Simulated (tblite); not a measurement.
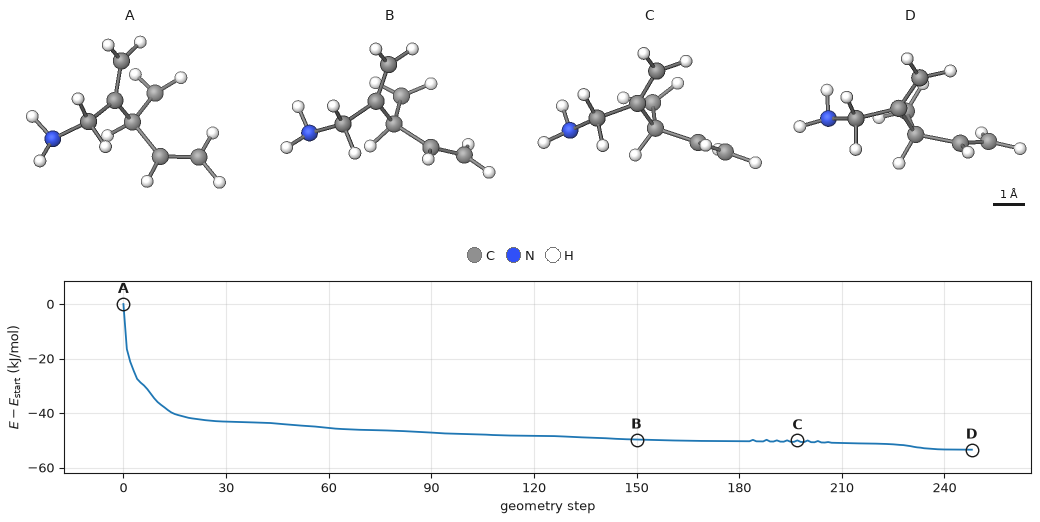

Frames of a relaxation of C$_{7}$H$_{12}$N (multiplicity 2), marked on the history of the run. Style: ball-and-stick. Shown at a tilt.

Method: GFN2-xTB geometry optimisation, gas phase in tblite 0.8.0. 

Question: What happens along the run?

Answer: After 248 geometry steps the energy has fallen by 53.4 kJ/mol. The largest move after the best rigid fit is that of an H atom, 1.86 Å. Largest moves by element: H 1.86 Å, C 1.12 Å, N 0.98 Å. Near-neighbour distances that change, for instance: C–C 1.486 → 1.525 Å, C–C 1.512 → 1.475 Å, H–N 1.050 → 1.014 Å, C–H 1.106 → 1.077 Å. Bond angles that change, for instance: C–C–C 111.9° → 104.8°, C–C–C 122.0° → 115.5°, C–C–H 114.1° → 120.2°. Among other motions, groups turn about C–C by about 80°. Cost: 1.7 s on 1 thread of Arm Neoverse V1, with other jobs on the host. From step 0 to 150: an H atom moves most (1.20 Å), energy −49.7 kJ/mol. From step 150 to 197: H atoms move most (0.75 Å), energy −0.28 kJ/mol. From step 197 to 248: an H atom moves most (0.78 Å), energy −3.41 kJ/mol.

| step | E − E(0), kJ/mol |
| --- | --- |
| 0 | 0.00 |
| 1 | -16.52 |
| 2 | -21.19 |
| 3 | -24.45 |
| 4 | -27.45 |
| 5 | -28.78 |
| 6 | -29.85 |
| 7 | -31.22 |
| 8 | -32.90 |
| 9 | -34.56 |
| 10 | -35.95 |
| 23 | -42.45 |
| 35 | -43.31 |
| 48 | -44.17 |
| 60 | -45.48 |
| 73 | -46.24 |
| 85 | -46.78 |
| 98 | -47.61 |
| 110 | -48.12 |
| 123 | -48.38 |
| 135 | -48.94 |
| 148 | -49.63 |
| 160 | -50.02 |
| 173 | -50.24 |
| 185 | -50.35 |
| 198 | -50.58 |
| 210 | -50.99 |
| 223 | -51.32 |
| 235 | -52.99 |
| 248 | -53.42 |
